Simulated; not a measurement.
# H-SiSi-Cl chair under HfGe2As4, AB: dipole of the cell against applied field, fitted and tested on a withheld row

System: H-SiSi-Cl chair under HfGe2As4, AB, 1 Cl, 2 Si, 1 H, 4 As, 2 Ge and 1 Hf in the cell. Cell as run: a = 3.832, b = 3.832, c = 35.412 Å, angles 90.0, 90.0, 120.0°, 11 atoms. From the study “Stack of H-SiSi-Cl chair under HfGe2As4, shifted by a third of the diagonal in a perpendicular field”.

Method: plane-wave DFT, PBE-D3(BJ), built-in PAW; response to a field along the normal, atoms held. The program's warnings: xc potential rough in thin density. There is no gap over 0.03 eV, with or without the field. The main runs have no spin polarisation; a magnetic state could lie lower and would change these results. The field series itself is without spin-orbit coupling. The outer anions sit over the metal atoms, one of several polytypes of such layers and not the lowest for every compound.

Computed values, one withheld:

```tsv
applied field (V/Å)	dipole of the cell (e·Å)
-0.25	-0.2646
-0.03	0.0236
0	0.0627
0.03	0.1018
0.15	?
0.25	0.3819
```

Q: What dipole of the cell should the row at applied field = 0.15 V/Å hold? Fit a suitable law to the other rows.

**Law.** In a weak field the induced dipole is proportional to the field, so the points should lie on a straight line whose intercept is the permanent dipole. In symbols, p = c0 + c1 F, with dipole of the cell in e·Å.

**Fit.** Least squares on 5 rows: the means are 0 for F and 0.06108 for the value; the sums about the means are Sxx = 0.1268 and Sxy = 0.163971. So c1 = Sxy/Sxx = 1.29315 and c0 = 0.06108 − c1 × 0 = 0.06108.

```tsv
applied field (V/Å)	computed	fit	computed − fit
-0.25	-0.2646	-0.26221	-0.00239
-0.03	0.0236	0.02229	0.00131
0	0.0627	0.06108	0.00162
0.03	0.1018	0.09987	0.00193
0.25	0.3819	0.38437	-0.00247
```

The slope, 1.29 e Å²/V, is the response of the cell; times 14.40 eV Å it is a polarisability volume α of 18.6 Å³. Over the cell's area of 12.72 Å², 4πα/A = 18.4 Å, which in a slab model is d (1 − 1/ε).

**Prediction.** At applied field = 0.15 V/Å the law predicts 0.25505 e·Å. The computed value is 0.2566 e·Å, 0.00155 above the prediction (0.6 % of it). The row lies between fitted rows, so this is an interpolation. The miss is smaller than the rms residual of the fit, 0.00199.

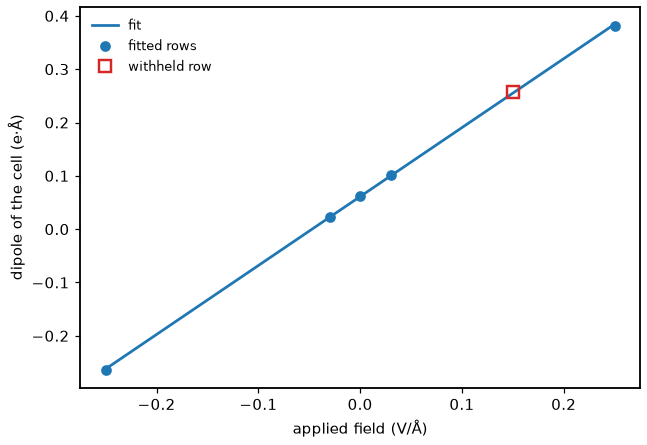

The rows, the fitted law and the withheld row.

Measured cost of this study's runs, whether or not they are used above (PBE-D3(BJ), HfSi2Ge2As4HCl, 11 atoms, k-mesh 18×18×1, cutoff 420 eV), all on 4 threads of Intel Xeon Platinum 8375C at 2.90GHz (Ice Lake), shared host:

| run | runs | wall time |
| --- | --- | --- |
| SCF, bands and DOS | 2 | 83 to 85 s each |
| SCF and bands | 4 | 56 to 61 s each |

[Logs are printed without paths, hosts, clocks, repeated set-up lines and the standing remarks that a program may print on its own settings, such as how far it seeks lower states.]

[Hosts, paths, dates, database ids (printed as entryN), source tags and the programs' standing remarks are cut or masked in the printed files.]

[Maps of the electrostatic potential energy from the program leave out the sawtooth potential of an applied field or a dipole correction, so their vacuum need not be flat; planar profiles and work functions include it.]
